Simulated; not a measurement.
# RbH seen along its three axes

RbH (space group P6₃/mmc, No. 194); a = 4.072 Å and c = 7.236 Å. Cell and atoms were relaxed with PBEsol.

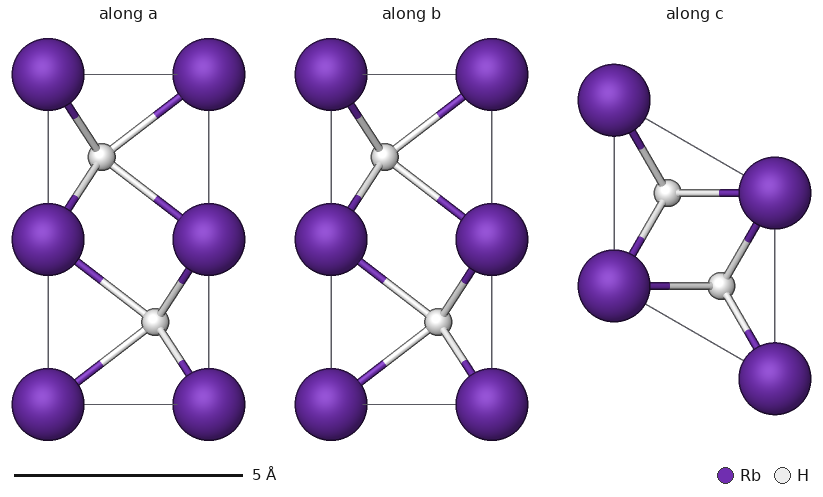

Down c the outline of the cell is a rhombus with angles of 60° and 120°, 4.07 Å on a side. The other two views show the cell's height c = 7.24 Å.

Atoms that lie behind one another merge in such a view: the 14 balls drawn show at 8 places down a, 8 places down b and 6 places down c.

This arrangement was built for the calculation; it isn't taken from a measured crystal.

Measured cost: 0.62 s on 4 threads of AMD EPYC 9R45 (Zen 5), shared host (cell relaxation, PBEsol, RbH, 4 atoms, k-mesh 6×6×4, cutoff 420 eV).
